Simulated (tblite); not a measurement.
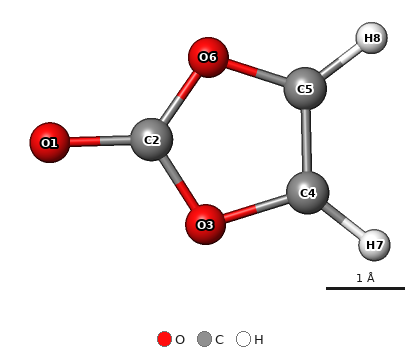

**Figure 1.** The starting structure (ball-and-stick view, seen at a tilt; atoms are numbered from 1 in the order of the input). Bond lengths as drawn: C–C 1.35 Å, C–H 1.08 to 1.10 Å and C–O 1.30 to 1.38 Å.

**Geometry relaxation, with input and output: C3H2O3**

The run: geometry relaxation of C3H2O3, SMILES O=c1occo1. Method and program: GFN2-xTB geometry optimisation, gas phase (tblite 0.8.0).

The input:
```
{"job": {"xc": "GFN2-xTB", "basis": "xTB", "kind": "relax"}, "charge": 0, "multiplicity": 1}
O      2.553800    -0.049900     0.014900
C      1.240600     0.009600    -0.032600
O      0.523800    -1.081100    -0.055700
C     -0.790100    -0.650200    -0.092900
C     -0.745900     0.690100     0.058700
O      0.514600     1.078900     0.056900
H     -1.663900    -1.316900    -0.124500
H     -1.596700     1.357100     0.076900
```

The first line tells a small driver script what to run in tblite; the rest is the geometry in Å.

Launched with:
```bash
OMP_NUM_THREADS=1 python <driver script> task.json out
```

What the program printed:
```
step      E/eV     max force
  0    -533.85260    8.658
  1    -534.12764   10.924
  2    -534.50050    2.881
  3    -534.56058    1.079
  4    -534.57713    0.633
  5    -534.58362    0.572
  6    -534.59242    0.225
  7    -534.59513    0.187
  8    -534.59950    0.269
  9    -534.60157    0.182
 10    -534.60237    0.072
 11    -534.60258    0.049
 12    -534.60264    0.030
 13    -534.60266    0.012
 14    -534.60266    0.004
 15    -534.60266    0.004
```

Trajectory as extended XYZ (Å, eV, eV/Å), 12 frames, from step=0 to step=15:
```
8
Properties=species:S:1:pos:R:3:forces:R:3 step=0 energy=-533.85260
O     2.5538   -0.0499    0.0149   -6.6040   0.6710  -0.3970
C     1.2406    0.0096   -0.0326    8.5330  -1.2330   0.7900
O     0.5238   -1.0811   -0.0557   -1.6490  -1.0420  -0.6370
C    -0.7901   -0.6502   -0.0929   -0.3240  -0.0110   0.5970
C    -0.7459    0.6901    0.0587   -2.1190  -1.0880  -0.5420
O     0.5146    1.0789    0.0569    0.5570   2.2570   0.1400
H    -1.6639   -1.3169   -0.1245    1.0610   0.2940   0.0080
H    -1.5967    1.3571    0.0769    0.5450   0.1520   0.0400
8
Properties=species:S:1:pos:R:3:forces:R:3 step=1 energy=-534.12764
O     2.4594   -0.0403    0.0092    9.6140  -0.0950   0.1050
C     1.3625   -0.0080   -0.0213  -10.9190   0.2620   0.2040
O     0.5002   -1.0959   -0.0648    0.1190  -0.1420  -0.3870
C    -0.7947   -0.6504   -0.0843   -0.0290   0.0270   0.3720
C    -0.7761    0.6746    0.0509    0.2930  -0.0670  -0.3310
O     0.5226    1.1111    0.0589    0.2830  -0.3300   0.0140
H    -1.6487   -1.3127   -0.1244    0.6010  -0.0250  -0.0040
H    -1.5889    1.3593    0.0775    0.0380   0.3700   0.0260
8
Properties=species:S:1:pos:R:3:forces:R:3 step=2 energy=-534.50050
O     2.5184   -0.0404    0.0096   -2.8690   0.1980  -0.1740
C     1.2963   -0.0072   -0.0193    2.5660  -0.0410   0.4280
O     0.4998   -1.0977   -0.0678   -0.2430  -0.0590  -0.3370
C    -0.7952   -0.6502   -0.0814    0.0080  -0.1720   0.3180
C    -0.7758    0.6733    0.0483    0.1850   0.2820  -0.2780
O     0.5249    1.1106    0.0591   -0.1800  -0.4250   0.0210
H    -1.6439   -1.3126   -0.1244    0.4630  -0.1030  -0.0040
H    -1.5882    1.3618    0.0777    0.0700   0.3210   0.0280
8
Properties=species:S:1:pos:R:3:forces:R:3 step=4 energy=-534.57713
O     2.4891   -0.0352    0.0058    0.3220   0.0600  -0.0270
C     1.3089   -0.0095   -0.0080   -0.6230  -0.0770   0.0800
O     0.4952   -1.1005   -0.0785   -0.0410  -0.0530  -0.1270
C    -0.7935   -0.6483   -0.0707   -0.0500  -0.1990   0.1170
C    -0.7741    0.6758    0.0386   -0.0500   0.2690  -0.1280
O     0.5242    1.1009    0.0605   -0.0150  -0.0480   0.0670
H    -1.6295   -1.3181   -0.1245    0.2870  -0.1530   0.0050
H    -1.5841    1.3726    0.0785    0.1710   0.2010   0.0120
8
Properties=species:S:1:pos:R:3:forces:R:3 step=5 energy=-534.58362
O     2.4856   -0.0333    0.0047    0.3810   0.0270  -0.0020
C     1.3054   -0.0113   -0.0048   -0.5690  -0.0570  -0.0010
O     0.4936   -1.1019   -0.0822   -0.0390  -0.0410  -0.0570
C    -0.7939   -0.6506   -0.0670    0.0170   0.1950   0.0770
C    -0.7751    0.6799    0.0350    0.0130  -0.1470  -0.0980
O     0.5240    1.0989    0.0618   -0.0440   0.0120   0.0680
H    -1.6227   -1.3215   -0.1245    0.1430  -0.2320   0.0020
H    -1.5806    1.3775    0.0789    0.0970   0.2440   0.0110
8
Properties=species:S:1:pos:R:3:forces:R:3 step=6 energy=-534.59242
O     2.4803   -0.0294    0.0025    0.1240  -0.0340   0.0380
C     1.2960   -0.0156    0.0007   -0.0530  -0.0030  -0.1360
O     0.4896   -1.1051   -0.0896   -0.0020   0.0330   0.0770
C    -0.7939   -0.6488   -0.0593   -0.0670   0.0880  -0.0720
C    -0.7759    0.6819    0.0268   -0.0840  -0.0740   0.0360
O     0.5221    1.0958    0.0653   -0.0440   0.0640   0.0520
H    -1.6088   -1.3322   -0.1244    0.0150  -0.2240   0.0060
H    -1.5734    1.3911    0.0797    0.1110   0.1500  -0.0020
8
Properties=species:S:1:pos:R:3:forces:R:3 step=8 energy=-534.59950
O     2.4782   -0.0284    0.0030   -0.1580  -0.0500   0.0080
C     1.2905   -0.0182   -0.0029    0.2510   0.0920  -0.0300
O     0.4855   -1.1046   -0.0908   -0.0190   0.0780   0.0670
C    -0.7996   -0.6471   -0.0583   -0.0580  -0.0820  -0.1130
C    -0.7814    0.6831    0.0232   -0.0170   0.0110   0.1090
O     0.5174    1.0956    0.0712   -0.0110  -0.0290  -0.0360
H    -1.5948   -1.3557   -0.1238   -0.0210  -0.0900   0.0060
H    -1.5596    1.4129    0.0802    0.0330   0.0690  -0.0110
8
Properties=species:S:1:pos:R:3:forces:R:3 step=9 energy=-534.60157
O     2.4777   -0.0295    0.0037   -0.1240  -0.0330  -0.0140
C     1.2906   -0.0171   -0.0057    0.1590   0.0760   0.0440
O     0.4840   -1.1025   -0.0893   -0.0150   0.0490   0.0210
C    -0.8030   -0.6475   -0.0608   -0.0210  -0.0770  -0.0760
C    -0.7840    0.6831    0.0246    0.0010   0.0120   0.0920
O     0.5155    1.0954    0.0726    0.0040  -0.0330  -0.0600
H    -1.5908   -1.3666   -0.1235   -0.0120  -0.0220   0.0030
H    -1.5538    1.4223    0.0801    0.0090   0.0280  -0.0110
8
Properties=species:S:1:pos:R:3:forces:R:3 step=10 energy=-534.60237
O     2.4776   -0.0307    0.0038   -0.0330  -0.0130  -0.0190
C     1.2917   -0.0152   -0.0064    0.0210   0.0290   0.0620
O     0.4834   -1.1008   -0.0879   -0.0030   0.0100  -0.0100
C    -0.8047   -0.6484   -0.0636    0.0080  -0.0270  -0.0300
C    -0.7852    0.6827    0.0271    0.0000  -0.0020   0.0530
O     0.5149    1.0951    0.0721    0.0030  -0.0080  -0.0480
H    -1.5901   -1.3712   -0.1233   -0.0010   0.0050   0.0010
H    -1.5514    1.4262    0.0798    0.0050   0.0060  -0.0090
8
Properties=species:S:1:pos:R:3:forces:R:3 step=12 energy=-534.60264
O     2.4774   -0.0316    0.0033    0.0120   0.0010  -0.0030
C     1.2920   -0.0139   -0.0045   -0.0270  -0.0080   0.0110
O     0.4835   -1.1001   -0.0878    0.0050  -0.0070  -0.0070
C    -0.8046   -0.6491   -0.0654    0.0060   0.0070   0.0010
C    -0.7854    0.6820    0.0298   -0.0020  -0.0050   0.0090
O     0.5149    1.0952    0.0701   -0.0050   0.0090  -0.0070
H    -1.5906   -1.3715   -0.1232    0.0050   0.0040   0.0000
H    -1.5511    1.4266    0.0794    0.0060   0.0000  -0.0040
8
Properties=species:S:1:pos:R:3:forces:R:3 step=13 energy=-534.60266
O     2.4772   -0.0316    0.0032    0.0030   0.0010   0.0010
C     1.2918   -0.0139   -0.0040   -0.0100  -0.0050  -0.0030
O     0.4835   -1.1003   -0.0880    0.0020  -0.0030  -0.0020
C    -0.8044   -0.6491   -0.0655    0.0020   0.0030   0.0020
C    -0.7855    0.6820    0.0302   -0.0010  -0.0020   0.0040
O     0.5148    1.0953    0.0698   -0.0030   0.0030   0.0000
H    -1.5904   -1.3715   -0.1232    0.0030   0.0020   0.0000
H    -1.5509    1.4267    0.0793    0.0030   0.0000  -0.0030
8
Properties=species:S:1:pos:R:3:forces:R:3 step=15 energy=-534.60266
O     2.4771   -0.0315    0.0032   -0.0020   0.0010   0.0010
C     1.2915   -0.0141   -0.0040    0.0020   0.0010  -0.0030
O     0.4836   -1.1004   -0.0881    0.0000   0.0000  -0.0010
C    -0.8044   -0.6490   -0.0654    0.0000  -0.0010   0.0010
C    -0.7855    0.6819    0.0303    0.0000   0.0000   0.0020
O     0.5147    1.0954    0.0698    0.0000  -0.0010   0.0010
H    -1.5901   -1.3715   -0.1232    0.0000   0.0010   0.0000
H    -1.5506    1.4269    0.0792    0.0000   0.0000  -0.0020
```

Key numbers:

| quantity | value |
| --- | --- |
| outcome | converged |
| total energy | −534.6027 eV |
| hardware | 1 CPU thread, shared host |
| peak memory | 0.18 GiB |

Cost: the GFN2-xTB geometry optimisation behind this (8 atoms in its input) took 0.05 s on one thread of Intel Xeon Platinum 8581C. The machine was shared, so the time is rough.
